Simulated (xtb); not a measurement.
# CH9Ge2NO (SMILES [CH3][GeH2][O][GeH2][NH2]): GFN2-xTB

Wanted: a geometry optimisation of CH9Ge2NO. 

The results are computed with xtb 6.7.1 later snapshot.

3 further runs of the same task are left out: 3 set aside as unsound or not needed.

### Step 1. Starting point

CH9Ge2NO has 14 atoms, charge 0, and is taken as a singlet. SMILES: `[CH3][GeH2][O][GeH2][NH2]`. All atoms were displaced at random from a relaxed shape. The run starts from this shape.

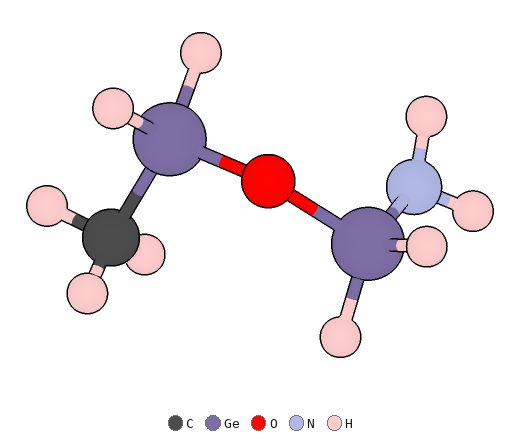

Viewed from a chosen angle; carbon dark grey, germanium purple, oxygen red, nitrogen light blue, hydrogen pink.

### Step 2. A structure relaxation at GFN2-xTB

File struc.xyz:

```xyz
14

C     -1.492700     1.201400     1.145000
Ge     0.420140     1.091860     1.057690
O      0.900060    -0.519660     0.679910
Ge     0.464070    -1.675820    -0.585590
N      0.580350    -0.852200    -2.149460
H     -1.984020     1.214400     0.196540
H     -1.732210     2.264970     1.412990
H     -2.016050     0.697970     1.773740
H      1.145610     1.207310     2.482270
H      1.140210     1.973360     0.058640
H      1.392850    -2.815170    -0.320740
H     -0.848190    -2.147940    -0.319710
H      0.394460    -1.354580    -3.011610
H      1.427540    -0.333370    -2.391230
```

Command:

```sh
xtb struc.xyz --gfn 2 --opt lax > struc.out 2> xtb.err
```

Standard output:

```text
* xtb version 6.7.1
[...]
          :  # basis functions                  41          :
[...]
          :  # electrons                        32          :
[...]
          :  Hamiltonian                  GFN2-xTB          :
[...]
          :  net charge                          0          :
          :  unpaired electrons                  0          :
[...]
   *** convergence criteria satisfied after 12 iterations ***
[...]
   *** GEOMETRY OPTIMIZATION CONVERGED AFTER 8 ITERATIONS ***
[...]
   *** convergence criteria satisfied after 3 iterations ***
[...]
         ::                     SUMMARY                     ::
         :::::::::::::::::::::::::::::::::::::::::::::::::::::
         :: total energy             -17.606719568068 Eh    ::
         :: gradient norm              0.001591533939 Eh/a0 ::
         :: HOMO-LUMO gap              7.350709413770 eV    ::
         ::.................................................::
         :: SCC energy               -17.743197626919 Eh    ::
         :: -> isotropic ES            0.030548464168 Eh    ::
         :: -> anisotropic ES         -0.003036938999 Eh    ::
         :: -> anisotropic XC          0.006013524170 Eh    ::
         :: -> dispersion             -0.008687237490 Eh    ::
         :: repulsion energy           0.136478058851 Eh    ::
         :: add. restraining           0.000000000000 Eh    ::
         :: total charge               0.000000000000 e     ::
         :::::::::::::::::::::::::::::::::::::::::::::::::::::
[...]
        16        2.0000           -0.3952332             -10.7548 (HOMO)
        17                         -0.1250996              -3.4041 (LUMO)
[...]
     #   Z          covCN         q      C6AA      α(0)
     1   6          3.662    -0.150    23.696     6.983
     2  32          3.635     0.238   167.244    23.236
     3   8          1.562    -0.425    21.398     6.241
     4  32          3.585     0.274   166.944    23.238
     5   7          2.553    -0.369    29.538     8.072
     6   1          0.925     0.064     2.157     2.297
     7   1          0.925     0.049     2.332     2.388
     8   1          0.925     0.061     2.189     2.314
     9   1          0.936    -0.015     3.328     2.852
    10   1          0.935    -0.022     3.469     2.912
    11   1          0.936    -0.016     3.344     2.859
    12   1          0.937    -0.023     3.495     2.923
    13   1          0.861     0.162     1.325     1.803
    14   1          0.861     0.172     1.259     1.757
[...]
     #   Z sym  total        # sym  WBO       # sym  WBO       # sym  WBO
 ---------------------------------------------------------------------------
     1   6      3.991 --     7      0.971     8      0.961     6      0.960
                             2      0.910
     2  32      3.667 --     3      1.034     1      0.910    10      0.822
                             9      0.821
     3   8      2.346 --     4      1.055     2      1.034
     4  32      3.849 --     5      1.140     3      1.055    12      0.814
                            11      0.800
     5   7      3.207 --     4      1.140    13      0.950    14      0.941
     6   1      0.996 --     1      0.960
     7   1      0.998 --     1      0.971
     8   1      0.996 --     1      0.961
     9   1      1.000 --     2      0.821
    10   1      1.000 --     2      0.822
[...]
molecular dipole:
                 x           y           z       tot (Debye)
 q only:       -0.349       0.226      -0.497
   full:       -0.366       0.113      -0.683       1.990
molecular quadrupole (traceless):
[...]
          | TOTAL ENERGY              -17.606719568068 Eh   |
          | GRADIENT NORM               0.001591533939 Eh/α |
          | HOMO-LUMO GAP               7.350709413770 eV   |
           -------------------------------------------------
[...]
```

Standard error:

```text
normal termination of xtb
```

It also wrote xtbopt.xyz:

```text
14
 energy: -17.606719568068 gnorm: 0.001591533939 xtb: 6.7.1
C           -1.49117480552732        1.31458074437139        1.10582822510973
Ge           0.46215067510300        1.10311495465420        1.09832254700846
O            0.87503744020994       -0.54267155877142        0.65524736986054
Ge           0.46868346641146       -1.70381274381534       -0.56401400138311
N            0.53733189448171       -0.83743447708093       -2.15244030222454
H           -1.88665509849054        1.13760101848471        0.10728516812350
H           -1.77865694812566        2.31401506556910        1.42072102726087
H           -1.93933553290777        0.59433601668585        1.78524933622077
H            1.12803128928534        1.21181435052427        2.44580123647601
H            1.16478286682492        2.01439499544126        0.11531837692633
H            1.47685017007037       -2.79554759055141       -0.30171959842573
H           -0.94790946812163       -2.17920404876261       -0.39353896486355
H            0.34971079559334       -1.38734529204636       -2.97850007615700
H            1.37327325519271       -0.29131143470262       -2.31512034393223
```

Wall time 0.07 s (1 thread of Arm Neoverse V2, shared host).

Step by step:

```tsv
step	energy from the first frame kept (eV)
0	0.0000
1	-0.6550
2	-0.7443
3	-0.7542
4	-0.7590
5	-0.7608
6	-0.7614
7	-0.7618
```

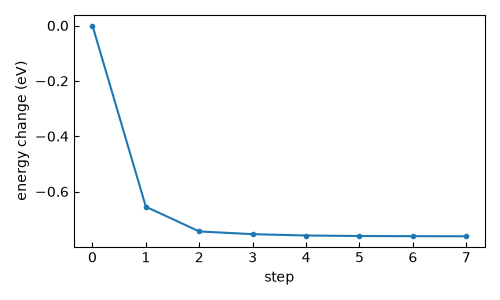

Energy along the run.

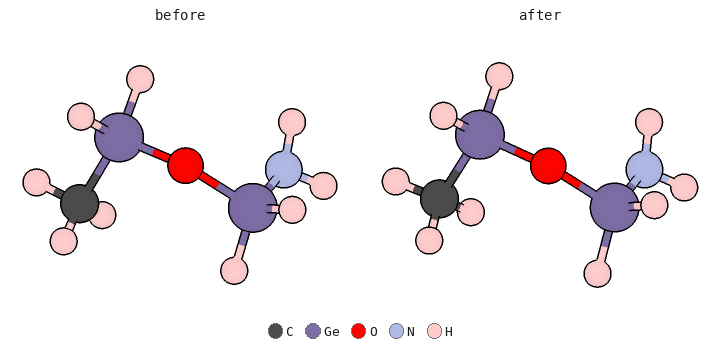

Before and after, at one scale.

After the run. Bond lengths: C1–Ge2 1.965 Å, Ge2–O3 1.754 Å, O3–Ge4 1.732 Å, Ge4–N5 1.811 Å, C1–H6 1.088 Å, C1–H7 1.087 Å, C1–H8 1.087 Å, Ge2–H9 1.507 Å, Ge2–H10 1.513 Å, Ge4–H11 1.509 Å, Ge4–H12 1.504 Å, N5–H13 1.010 Å, N5–H14 1.012 Å. Some angles: C1–Ge2–O3 109.6°, Ge2–O3–Ge4 138.7°, O3–Ge4–N5 106.7°, C1–Ge2–H9 115.3°, C1–Ge2–H10 113.5°, O3–Ge2–H9 100.9°, O3–Ge2–H10 107.0°, Ge2–C1–H6 109.9°, Ge2–C1–H7 111.3°, Ge2–C1–H8 109.9°.

### Step 3. Results

Level: GFN2-xTB.

| quantity | value |
| --- | --- |
| total energy at the end | -17.60672 Eh |
| dipole moment | 1.99 D |
| HOMO energy | -10.75 eV |
| LUMO energy | -3.40 eV |
| HOMO–LUMO gap | 7.35 eV |
| dispersion energy | -22.81 kJ/mol |
| mean polarisability (D4 model) | 89.9 bohr³ |

At the final geometry: Bond lengths: C1–Ge2 1.965 Å, Ge2–O3 1.754 Å, O3–Ge4 1.732 Å, Ge4–N5 1.811 Å, C1–H6 1.088 Å, C1–H7 1.087 Å, C1–H8 1.087 Å, Ge2–H9 1.507 Å, Ge2–H10 1.513 Å, Ge4–H11 1.509 Å, Ge4–H12 1.504 Å, N5–H13 1.010 Å, N5–H14 1.012 Å. Some angles: C1–Ge2–O3 109.6°, Ge2–O3–Ge4 138.7°, O3–Ge4–N5 106.7°, C1–Ge2–H9 115.3°, C1–Ge2–H10 113.5°, O3–Ge2–H9 100.9°, O3–Ge2–H10 107.0°, Ge2–C1–H6 109.9°, Ge2–C1–H7 111.3°, Ge2–C1–H8 109.9°. The optimisation took 8 steps and changed the energy by -0.762 eV.
